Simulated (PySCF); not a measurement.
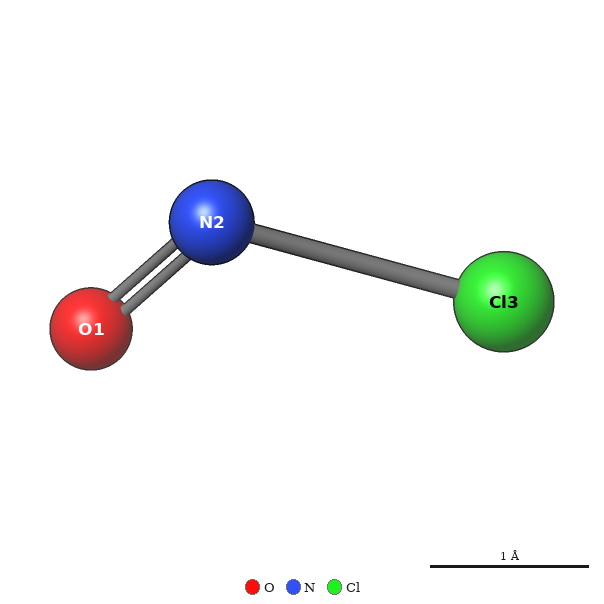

Orthographic view. Depth is shown by fading: the farther an atom, the more it takes the colour of the background. The computed structure is the end point of a PBE0-D3(BJ)/def2-SVP optimisation. No frequency run is at hand to confirm it as a minimum.

Write a MOL file (V2000) with the atoms in numerical order, bonds sorted by atom number with the orders drawn, and coordinates in the frame of the picture: x right, y up, z towards the viewer, origin at the mean position.

```
NClO
                    3D

  3  2  0  0  0  0  0  0  0  0999 V2000
   -1.1300   -0.2800   -0.2000 O   0  0  0  0  0  0  0  0  0  0  0  0
   -0.3600    0.3900    0.2800 N   0  0  0  0  0  0  0  0  0  0  0  0
    1.4900   -0.1100   -0.0900 Cl  0  0  0  0  0  0  0  0  0  0  0  0
  1  2  2  0
  2  3  1  0
M  END
```

Time and hardware: the PBE0-D3(BJ)/def2-SVP geometry optimisation behind this (3 atoms in its input) needed 2.3 s (wall time) on one thread of Arm Neoverse V2, with a peak memory of 0.26 GiB. The host was shared, so the time is rough.
